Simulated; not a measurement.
**Run report: O, molecular dynamics (part 1 of 2)**

O (disordered cell, 20 atoms in the cell), computed with DFT PBE, scalar-relativistic, plane waves, PAW, spin-polarised.

It belongs to a series of runs on one base structure; here: dynamics from the start. Figures and captions count atoms from 1; the log counts them from 0 in places.

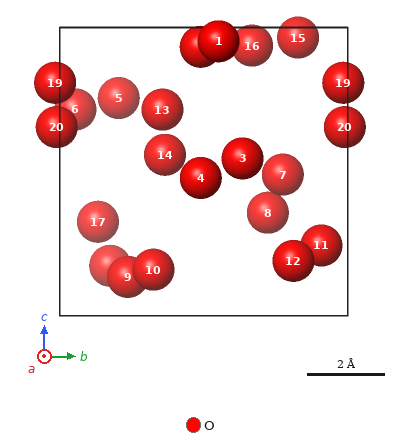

Fig. 1: The structure as given in the input (spheres-only view of the cell of the calculation, along the a axis; atoms are numbered from 1 in the order of the input).

## The input
```yaml
accuracy: low
crystal:
  lattice:
    - [7.506661, 0.0, 0.0]
    - [0.0, 7.506661, 0.0]
    - [0.0, 0.0, 7.506661]
  atoms:
    - { symbol: O, position: [1.02276807, 0.55166977, 0.95218826], spin: 0.56 }
    - { symbol: O, position: [0.87409163, 0.48983622, 0.93320156], spin: 0.56 }
    - { symbol: O, position: [0.91403284, 0.63487675, 0.54559005], spin: 0.56 }
    - { symbol: O, position: [0.94091035, 0.48994866, 0.47785634], spin: 0.56 }
    - { symbol: O, position: [0.13829532, 0.20519424, 0.75535397], spin: 0.56 }
    - { symbol: O, position: [0.18381398, 0.05480318, 0.71576033], spin: 0.56 }
    - { symbol: O, position: [0.37849359, 0.77464483, 0.48968742], spin: 0.56 }
    - { symbol: O, position: [0.30032115, 0.72274952, 0.35727024], spin: 0.56 }
    - { symbol: O, position: [0.45042376, 0.23670076, 0.13445972], spin: 0.56 }
    - { symbol: O, position: [0.58373531, 0.32566667, 0.15963895], spin: 0.56 }
    - { symbol: O, position: [0.70705754, 0.90879898, 0.24352712], spin: 0.56 }
    - { symbol: O, position: [0.82550605, 0.81157822, 0.19010595], spin: 0.56 }
    - { symbol: O, position: [0.53744313, 0.35691547, 0.71520511], spin: 0.56 }
    - { symbol: O, position: [0.49717708, 0.36564124, 0.55832042], spin: 0.56 }
    - { symbol: O, position: [0.40431714, 0.82770576, 0.96537174], spin: 0.56 }
    - { symbol: O, position: [0.40761142, 0.66790475, 0.93748416], spin: 0.56 }
    - { symbol: O, position: [1.08019317, 0.13308353, 0.32582982], spin: 0.55 }
    - { symbol: O, position: [1.04659791, 0.17555496, 0.17305573], spin: 0.56 }
    - { symbol: O, position: [0.77292114, 0.98452268, 0.80827466], spin: 0.56 }
    - { symbol: O, position: [0.72144472, 0.9899259, 0.65455236], spin: 0.56 }
magnetization:
  spin_polarized: true
basis:
  ecutwfc: 420.0
kpoints:
  mp_grid: { grid: [1, 1, 1] }
hamiltonian:
  xc: pbe
scf:
  occupations: { method: fermi_dirac, width: 0.05 }
  lower_state_search: "off"
md:
  timestep: 1
  n_steps: 300
  ensemble: nvt_langevin
  temperature: 300.0
  initial_velocities: maxwell_boltzmann
  seed: 368287
  friction: 0.02
```

Run on 1 thread of Intel Xeon (Granite Rapids), 16 GiB of memory available, shared host.

Run as:
```bash
dft run input.yaml --threads 1 --pin off --max-ram 3072MiB --backend cpu --events-out ev --progress --plain --runs-dir out
```

## Log
```
Warning: md: disabling space-group detection — thermal motion breaks the input geometry's symmetry, so no spatial operation reduces the k-mesh or symmetrises the density; time reversal is kept, so that k and −k are solved as one point where they differ and the mesh holds both, and exact exchange and, on two spinor components, a DFT+U term hold to it where the run has them: on two components no moment then forms, and a state that bears one, which a typed moment (crystal.atoms[].spin; refused beside efield: under a hybrid functional) reaches, can lie lower, under hf by electronvolts; crystal.symmetry.detect: false (a key that needs symmetry detection or time reversal refuses this as the deck is read) with time_reversal: false beside it drops time reversal too
Engine: dft, x86_64-unknown-linux-gnu
Pseudopotentials: kind: paw
Pseudopotential: O, paw, valence charge 6, recommended cutoff 420 eV (normal), O.paw
Functional definition: PBE
  parameter kappa = 0.804
  parameter beta = 0.06672455060314922
  exchange = pbe_x(kappa = kappa, mu = beta*pi^2/3)
  correlation = pbe_c(beta = beta)
Crystal: 20 atoms, lattice volume = 423.000 Å³
Basis set: ecut = 420 eV, 8289 PW (Γ), exchange–correlation on 108×108×108 points (8 copies of the dense FFT grid, shifted against one another)
Bands: 86, of which v1, the nominal top of the filled ones, is band 60 counted from 1 (59 counted from 0)
Symmetry: 1 space group operations
k-points: 1
Non-local potential: O, projectors of the file, l = 0: 2, l = 1: 2, l = 2: 1
PAW form: soft (Blöchl's): semilocal exchange-correlation on the pseudo side does not see the compensation charge
PAW one-centre angular grid: O, 110 points (default); XC on 64 Gauss nodes
Initial density: superposition of atomic densities (chi_scale 0.1, normalization cell)
Starting moments: Σ|m| = 11.19 μB on 20 of 20 sites
Initial wavefunctions: pseudopotential atomic-orbital guess
Functional: x = pbe(κ = 0.804, μ = 0.2195149727645171), c = pbe(β = 0.06672455060314922)
SCF iter   1: F=—  HF=-11296.340307 eV  |F-HF|=—  |Δ(HF+E_count)|=         —  Δρ=7.21e-2 (↑7.21e-2 ↓4.14e-2)  dr2=5.71e0  dr2_m=9.87e0  M=19.897 μB ∫|m|=19.917 μB  β_m=1.00  ethr=3.10e-3  ⟨swp⟩=5.5  Hψ=648  notcnv=0
preconditioner: auto → Resta (q_TF=auto, 2.212 Å⁻¹)  ε∞=3.1  [insulator: Δε(μ)=0.348 eV  Ē_g=12.582 eV  σ=0.050 eV  W_gap=0.94  n_scr=80 (ndim 8)  ℏωp=18.1 eV  f_vac=0.313  D(μ)=2.01/eV (n_scr^D=6)  ε∞_Penn≈3.1]
spin=Collinear: Resta preconditioning applied to the charge; magnetization (m = ρ↑ − ρ↓) channel mixes plain (no charge-response kernel on spin).
SCF iter   2: F=—  HF=-11297.863678 eV  |F-HF|=—  |Δ(HF+E_count)|=    1.52e0  Δρ=2.45e-2 (↑2.45e-2 ↓1.65e-2)  dr2=2.30e0  dr2_m=2.28e-1  M=20.000 μB ∫|m|=20.248 μB  β_m=1.00  ethr=3.10e-3  ⟨swp⟩=2.5  Hψ=332  notcnv=0  defer=18
SCF iter   3: F=—  HF=-11298.023475 eV  |F-HF|=—  |Δ(HF+E_count)|=   1.60e-1  Δρ=3.83e-3 (↑3.83e-3 ↓3.77e-3)  dr2=5.57e-2  dr2_m=6.06e-3  M=20.000 μB ∫|m|=20.314 μB  β_m=1.00  ethr=1.92e-3  ⟨swp⟩=2.0  Hψ=288  notcnv=0  defer=18
SCF iter   4: F=—  HF=-11298.694855 eV  |F-HF|=—  |Δ(HF+E_count)|=   6.71e-1  Δρ=1.60e-3 (↑1.60e-3 ↓1.38e-3)  dr2=1.19e-2  dr2_m=7.91e-4  M=20.000 μB ∫|m|=20.329 μB  β_m=1.00  ethr=4.64e-5  ⟨swp⟩=2.0  Hψ=331  notcnv=0  defer=18
SCF iter   5: F=—  HF=-11299.054941 eV  |F-HF|=—  |Δ(HF+E_count)|=   3.60e-1  Δρ=6.16e-4 (↑6.16e-4 ↓3.86e-4)  dr2=2.70e-3  dr2_m=2.09e-4  M=20.000 μB ∫|m|=20.335 μB  β_m=0.30  ethr=9.90e-6  ⟨swp⟩=2.0  Hψ=280  notcnv=0  defer=18
Mixer restart at iter 5: flushing history
spin-set hold released at iteration 5 (site moments contracting): the magnetisation degrees of freedom join the quasi-Newton model from the next iteration; the mixer history was flushed
SCF iter   6: F=—  HF=-11299.242966 eV  |F-HF|=—  |Δ(HF+E_count)|=   1.88e-1  Δρ=5.10e-4 (↑5.10e-4 ↓3.09e-4)  dr2=1.45e-3  dr2_m=2.80e-4  M=20.000 μB ∫|m|=20.339 μB  β_m=0.65  ethr=2.25e-6  ⟨swp⟩=2.0  Hψ=294  notcnv=0  defer=18
SCF iter   7: F=—  HF=-11299.433144 eV  |F-HF|=—  |Δ(HF+E_count)|=   1.90e-1  Δρ=2.04e-4 (↑1.36e-4 ↓2.04e-4)  dr2=4.68e-5  dr2_m=1.02e-4  M=20.000 μB ∫|m|=20.351 μB  β_m=0.82  ethr=1.21e-6  ⟨swp⟩=3.0  Hψ=339  notcnv=0  defer=18
SCF iter   8: F=—  HF=-11299.433229 eV  |F-HF|=—  |Δ(HF+E_count)|=   8.46e-5  Δρ=7.60e-5 (↑6.51e-5 ↓7.60e-5)  dr2=3.43e-5  dr2_m=1.11e-5  M=20.000 μB ∫|m|=20.352 μB  β_m=0.88  ethr=3.90e-8  ⟨swp⟩=2.0  Hψ=274  notcnv=0  defer=18
SCF iter   9: F=—  HF=-11299.433247 eV  |F-HF|=—  |Δ(HF+E_count)|=   1.82e-5  Δρ=1.19e-4 (↑5.07e-5 ↓1.19e-4)  dr2=1.02e-4  dr2_m=6.20e-6  M=20.000 μB ∫|m|=20.352 μB  β_m=0.88  ethr=2.86e-8  ⟨swp⟩=2.0  Hψ=274  notcnv=0  defer=18
SCF iter  10: F=—  HF=-11299.433229 eV  |F-HF|=—  |Δ(HF+E_count)|=   1.80e-5  Δρ=1.32e-5 (↑8.43e-6 ↓1.32e-5)  dr2=1.56e-6  dr2_m=6.75e-8  M=20.000 μB ∫|m|=20.352 μB  β_m=0.81  ethr=2.86e-8  ⟨swp⟩=2.0  Hψ=283  notcnv=0  defer=18
SCF iter  11: F=—  HF=-11299.433228 eV  |F-HF|=—  |Δ(HF+E_count)|=   3.22e-7  Δρ=2.19e-6 (↑1.59e-6 ↓2.19e-6)  dr2=1.22e-7  dr2_m=2.47e-9  M=20.000 μB ∫|m|=20.352 μB  β_m=0.90  ethr=1.30e-9  ⟨swp⟩=2.5  Hψ=264  notcnv=0  defer=18
SCF iter  12: F=—  HF=-11299.433228 eV  |F-HF|=—  |Δ(HF+E_count)|=   4.29e-9  Δρ=5.34e-6 (↑2.27e-6 ↓5.34e-6)  dr2=2.14e-7  dr2_m=1.23e-8  M=20.000 μB ∫|m|=20.352 μB  β_m=0.90  ethr=8.33e-11  ⟨swp⟩=4.0  Hψ=441  notcnv=0
SCF iter  13: F=-11299.433228 eV  HF=-11299.433228 eV  |F-HF|=6.85e-9  |Δ(HF+E_count)|=   3.89e-8  Δρ=9.13e-7 (↑5.32e-7 ↓9.13e-7)  dr2=8.75e-9  dr2_m=4.24e-10  M=20.000 μB ∫|m|=20.352 μB  ethr=8.33e-11  ⟨swp⟩=2.0  Hψ=559  notcnv=0
SCF 1 converged in 13 iterations: F = -11299.433228 eV  dr2 = 8.75e-9
  greatest PAW one-centre occupation: 0.886 electrons in one spin orbital (limit 2), on the O atom at site 1 (counted from 0), in its partial waves of l = 0
md step     0: t =     0.00 fs  T =   285.0 K  F+E_penalty+E_count = -11299.43322843 eV  E_kin = 0.736782 eV  (13 SCF iters)
Initial density: handed on by an earlier stage of this run
Starting moments: Σ|m| = 11.19 μB on 20 of 20 sites; this step starts from the density that it was given
Initial wavefunctions: those handed on with the density
iter 1 solved again at ethr=3.28e-6 eV; its pass at ethr=3.10e-3 eV (dr2=3.94e-3 eV) is discarded
SCF iter   1: F=—  HF=-11299.425007 eV  |F-HF|=—  |Δ(HF+E_count)|=         —  Δρ=1.72e-3 (↑1.72e-3 ↓1.01e-3)  dr2=4.15e-3  dr2_m=4.94e-3  M=20.000 μB ∫|m|=20.352 μB  β_m=0.30  ethr=3.28e-6  ⟨swp⟩=4.0  Hψ=673  notcnv=0
preconditioner: auto → Resta (q_TF=auto, 2.212 Å⁻¹)  ε∞=3.0  [insulator: Δε(μ)=1.692 eV  Ē_g=12.716 eV  σ=0.050 eV  W_gap=1.00  n_scr=80 (ndim 8)  ℏωp=18.1 eV  f_vac=0.360  D(μ)=0.00/eV (n_scr^D=0)  ε∞_Penn≈3.0]
spin=Collinear: Resta preconditioning applied to the charge; magnetization (m = ρ↑ − ρ↓) channel mixes plain (no charge-response kernel on spin).
SCF iter   2: F=—  HF=-11299.426329 eV  |F-HF|=—  |Δ(HF+E_count)|=   1.32e-3  Δρ=1.20e-3 (↑1.20e-3 ↓6.61e-4)  dr2=1.07e-3  dr2_m=2.65e-3  M=20.000 μB ∫|m|=20.352 μB  β_m=0.51  ethr=3.28e-6  ⟨swp⟩=2.0  Hψ=236  notcnv=0
SCF iter   3: F=—  HF=-11299.428435 eV  |F-HF|=—  |Δ(HF+E_count)|=   2.11e-3  Δρ=4.28e-4 (↑4.28e-4 ↓4.22e-4)  dr2=1.05e-3  dr2_m=3.46e-4  M=20.000 μB ∫|m|=20.352 μB  β_m=0.48  ethr=8.88e-7  ⟨swp⟩=2.0  Hψ=292  notcnv=0
SCF iter   4: F=—  HF=-11299.428516 eV  |F-HF|=—  |Δ(HF+E_count)|=   8.18e-5  Δρ=9.11e-5 (↑8.10e-5 ↓9.11e-5)  dr2=1.81e-5  dr2_m=2.12e-5  M=20.000 μB ∫|m|=20.352 μB  β_m=0.60  ethr=8.76e-7  ⟨swp⟩=2.0  Hψ=262  notcnv=0
SCF iter   5: F=—  HF=-11299.428521 eV  |F-HF|=—  |Δ(HF+E_count)|=   5.01e-6  Δρ=2.93e-5 (↑1.77e-5 ↓2.93e-5)  dr2=3.65e-6  dr2_m=1.16e-6  M=20.000 μB ∫|m|=20.352 μB  β_m=0.66  ethr=1.51e-8  ⟨swp⟩=2.0  Hψ=292  notcnv=0
SCF iter   6: F=—  HF=-11299.428522 eV  |F-HF|=—  |Δ(HF+E_count)|=   5.25e-7  Δρ=1.93e-5 (↑1.10e-5 ↓1.93e-5)  dr2=2.55e-6  dr2_m=2.99e-7  M=20.000 μB ∫|m|=20.352 μB  β_m=0.59  ethr=3.04e-9  ⟨swp⟩=2.0  Hψ=292  notcnv=0
SCF iter   7: F=-11299.428522 eV  HF=-11299.428522 eV  |F-HF|=3.61e-8  |Δ(HF+E_count)|=   2.65e-7  Δρ=3.02e-6 (↑2.95e-6 ↓3.02e-6)  dr2=8.97e-8  dr2_m=1.55e-8  M=20.000 μB ∫|m|=20.352 μB  ethr=8.33e-11  ⟨swp⟩=2.5  Hψ=587  notcnv=0
SCF 2 converged in 7 iterations: F = -11299.428522 eV  dr2 = 8.97e-8
md step     1: t =     1.00 fs  T =   281.0 K  F+E_penalty+E_count = -11299.42852159 eV  E_kin = 0.726499 eV  (7 SCF iters)
[... from here on the SCF iterations and repeated set-up lines of each step are left out, up to the last step ...]
md step     2: t =     2.00 fs  T =   263.2 K  F+E_penalty+E_count = -11299.41598359 eV  E_kin = 0.680414 eV  (8 SCF iters)
md step     3: t =     3.00 fs  T =   267.2 K  F+E_penalty+E_count = -11299.39969058 eV  E_kin = 0.690728 eV  (8 SCF iters)
md step     4: t =     4.00 fs  T =   243.0 K  F+E_penalty+E_count = -11299.38309253 eV  E_kin = 0.628088 eV  (7 SCF iters)
md step     5: t =     5.00 fs  T =   226.4 K  F+E_penalty+E_count = -11299.37198259 eV  E_kin = 0.585378 eV  (7 SCF iters)
md step     6: t =     6.00 fs  T =   227.0 K  F+E_penalty+E_count = -11299.36715290 eV  E_kin = 0.586877 eV  (7 SCF iters)
md step     7: t =     7.00 fs  T =   243.6 K  F+E_penalty+E_count = -11299.37013069 eV  E_kin = 0.629873 eV  (7 SCF iters)
md step     8: t =     8.00 fs  T =   255.4 K  F+E_penalty+E_count = -11299.38155903 eV  E_kin = 0.660211 eV  (7 SCF iters)
md step     9: t =     9.00 fs  T =   246.5 K  F+E_penalty+E_count = -11299.39395192 eV  E_kin = 0.637357 eV  (7 SCF iters)
md step    10: t =    10.00 fs  T =   243.1 K  F+E_penalty+E_count = -11299.40461869 eV  E_kin = 0.628506 eV  (9 SCF iters)
md step    11: t =    11.00 fs  T =   238.7 K  F+E_penalty+E_count = -11299.41152686 eV  E_kin = 0.617012 eV  (8 SCF iters)
md step    12: t =    12.00 fs  T =   236.9 K  F+E_penalty+E_count = -11299.40952193 eV  E_kin = 0.612536 eV  (7 SCF iters)
md step    13: t =    13.00 fs  T =   235.8 K  F+E_penalty+E_count = -11299.39881462 eV  E_kin = 0.609606 eV  (8 SCF iters)
md step    14: t =    14.00 fs  T =   251.9 K  F+E_penalty+E_count = -11299.38368357 eV  E_kin = 0.651212 eV  (9 SCF iters)
md step    15: t =    15.00 fs  T =   256.3 K  F+E_penalty+E_count = -11299.36737622 eV  E_kin = 0.662519 eV  (7 SCF iters)
md step    16: t =    16.00 fs  T =   239.3 K  F+E_penalty+E_count = -11299.35559154 eV  E_kin = 0.618723 eV  (7 SCF iters)
md step    17: t =    17.00 fs  T =   228.0 K  F+E_penalty+E_count = -11299.35242203 eV  E_kin = 0.589306 eV  (7 SCF iters)
md step    18: t =    18.00 fs  T =   231.4 K  F+E_penalty+E_count = -11299.35730192 eV  E_kin = 0.598200 eV  (7 SCF iters)
md step    19: t =    19.00 fs  T =   231.0 K  F+E_penalty+E_count = -11299.36780857 eV  E_kin = 0.597067 eV  (7 SCF iters)
md step    20: t =    20.00 fs  T =   226.0 K  F+E_penalty+E_count = -11299.37734803 eV  E_kin = 0.584164 eV  (7 SCF iters)
md step    21: t =    21.00 fs  T =   235.3 K  F+E_penalty+E_count = -11299.38151786 eV  E_kin = 0.608251 eV  (7 SCF iters)
md step    22: t =    22.00 fs  T =   251.9 K  F+E_penalty+E_count = -11299.37906601 eV  E_kin = 0.651093 eV  (7 SCF iters)
md step    23: t =    23.00 fs  T =   241.7 K  F+E_penalty+E_count = -11299.37317020 eV  E_kin = 0.624890 eV  (7 SCF iters)
md step    24: t =    24.00 fs  T =   246.6 K  F+E_penalty+E_count = -11299.36566719 eV  E_kin = 0.637468 eV  (7 SCF iters)
md step    25: t =    25.00 fs  T =   258.3 K  F+E_penalty+E_count = -11299.35633737 eV  E_kin = 0.667695 eV  (7 SCF iters)
md step    26: t =    26.00 fs  T =   253.8 K  F+E_penalty+E_count = -11299.34771489 eV  E_kin = 0.656061 eV  (7 SCF iters)
md step    27: t =    27.00 fs  T =   266.4 K  F+E_penalty+E_count = -11299.33817013 eV  E_kin = 0.688597 eV  (7 SCF iters)
md step    28: t =    28.00 fs  T =   255.1 K  F+E_penalty+E_count = -11299.32588814 eV  E_kin = 0.659530 eV  (9 SCF iters)
md step    29: t =    29.00 fs  T =   223.2 K  F+E_penalty+E_count = -11299.31083931 eV  E_kin = 0.577075 eV  (9 SCF iters)
md step    30: t =    30.00 fs  T =   197.0 K  F+E_penalty+E_count = -11299.30188662 eV  E_kin = 0.509213 eV  (7 SCF iters)
md step    31: t =    31.00 fs  T =   202.2 K  F+E_penalty+E_count = -11299.30416204 eV  E_kin = 0.522773 eV  (7 SCF iters)
md step    32: t =    32.00 fs  T =   191.5 K  F+E_penalty+E_count = -11299.31058969 eV  E_kin = 0.495152 eV  (9 SCF iters)
md step    33: t =    33.00 fs  T =   190.2 K  F+E_penalty+E_count = -11299.31321604 eV  E_kin = 0.491828 eV  (7 SCF iters)
md step    34: t =    34.00 fs  T =   189.0 K  F+E_penalty+E_count = -11299.31059880 eV  E_kin = 0.488579 eV  (8 SCF iters)
md step    35: t =    35.00 fs  T =   192.3 K  F+E_penalty+E_count = -11299.30946947 eV  E_kin = 0.497139 eV  (8 SCF iters)
md step    36: t =    36.00 fs  T =   167.8 K  F+E_penalty+E_count = -11299.31051959 eV  E_kin = 0.433862 eV  (8 SCF iters)
md step    37: t =    37.00 fs  T =   183.4 K  F+E_penalty+E_count = -11299.31442964 eV  E_kin = 0.474173 eV  (8 SCF iters)
md step    38: t =    38.00 fs  T =   199.6 K  F+E_penalty+E_count = -11299.32105725 eV  E_kin = 0.516109 eV  (7 SCF iters)
md step    39: t =    39.00 fs  T =   199.1 K  F+E_penalty+E_count = -11299.32729447 eV  E_kin = 0.514682 eV  (7 SCF iters)
md step    40: t =    40.00 fs  T =   203.6 K  F+E_penalty+E_count = -11299.32937052 eV  E_kin = 0.526396 eV  (7 SCF iters)
md step    41: t =    41.00 fs  T =   216.0 K  F+E_penalty+E_count = -11299.32763710 eV  E_kin = 0.558421 eV  (7 SCF iters)
md step    42: t =    42.00 fs  T =   209.0 K  F+E_penalty+E_count = -11299.32241354 eV  E_kin = 0.540376 eV  (8 SCF iters)
md step    43: t =    43.00 fs  T =   208.9 K  F+E_penalty+E_count = -11299.31312443 eV  E_kin = 0.539991 eV  (8 SCF iters)
md step    44: t =    44.00 fs  T =   191.0 K  F+E_penalty+E_count = -11299.30187154 eV  E_kin = 0.493667 eV  (8 SCF iters)
md step    45: t =    45.00 fs  T =   189.2 K  F+E_penalty+E_count = -11299.28943091 eV  E_kin = 0.489221 eV  (7 SCF iters)
md step    46: t =    46.00 fs  T =   193.1 K  F+E_penalty+E_count = -11299.27770700 eV  E_kin = 0.499290 eV  (8 SCF iters)
md step    47: t =    47.00 fs  T =   200.0 K  F+E_penalty+E_count = -11299.27281685 eV  E_kin = 0.517078 eV  (8 SCF iters)
md step    48: t =    48.00 fs  T =   187.2 K  F+E_penalty+E_count = -11299.27158463 eV  E_kin = 0.484000 eV  (9 SCF iters)
md step    49: t =    49.00 fs  T =   212.1 K  F+E_penalty+E_count = -11299.27469908 eV  E_kin = 0.548255 eV  (9 SCF iters)
md step    50: t =    50.00 fs  T =   216.5 K  F+E_penalty+E_count = -11299.28372750 eV  E_kin = 0.559815 eV  (7 SCF iters)
md step    51: t =    51.00 fs  T =   214.9 K  F+E_penalty+E_count = -11299.29068451 eV  E_kin = 0.555593 eV  (9 SCF iters)
md step    52: t =    52.00 fs  T =   199.9 K  F+E_penalty+E_count = -11299.29003032 eV  E_kin = 0.516712 eV  (8 SCF iters)
md step    53: t =    53.00 fs  T =   227.1 K  F+E_penalty+E_count = -11299.28357228 eV  E_kin = 0.587080 eV  (7 SCF iters)
md step    54: t =    54.00 fs  T =   201.6 K  F+E_penalty+E_count = -11299.27748254 eV  E_kin = 0.521225 eV  (7 SCF iters)
md step    55: t =    55.00 fs  T =   202.7 K  F+E_penalty+E_count = -11299.27362853 eV  E_kin = 0.524137 eV  (7 SCF iters)
md step    56: t =    56.00 fs  T =   216.8 K  F+E_penalty+E_count = -11299.26969339 eV  E_kin = 0.560438 eV  (7 SCF iters)
md step    57: t =    57.00 fs  T =   222.1 K  F+E_penalty+E_count = -11299.26811089 eV  E_kin = 0.574237 eV  (7 SCF iters)
md step    58: t =    58.00 fs  T =   254.3 K  F+E_penalty+E_count = -11299.27159154 eV  E_kin = 0.657507 eV  (9 SCF iters)
md step    59: t =    59.00 fs  T =   294.6 K  F+E_penalty+E_count = -11299.27563155 eV  E_kin = 0.761603 eV  (8 SCF iters)
md step    60: t =    60.00 fs  T =   317.3 K  F+E_penalty+E_count = -11299.27735609 eV  E_kin = 0.820255 eV  (8 SCF iters)
md step    61: t =    61.00 fs  T =   308.0 K  F+E_penalty+E_count = -11299.27451993 eV  E_kin = 0.796146 eV  (9 SCF iters)
md step    62: t =    62.00 fs  T =   295.5 K  F+E_penalty+E_count = -11299.26382719 eV  E_kin = 0.763861 eV  (9 SCF iters)
md step    63: t =    63.00 fs  T =   292.4 K  F+E_penalty+E_count = -11299.24451527 eV  E_kin = 0.755940 eV  (9 SCF iters)
```

Cost: the PBE dynamics run behind this (20 atoms in its input) took 14 min of wall time on one thread of Intel Xeon 6975P-C (Granite Rapids). The machine was shared, so the time is rough. The program was a development build.
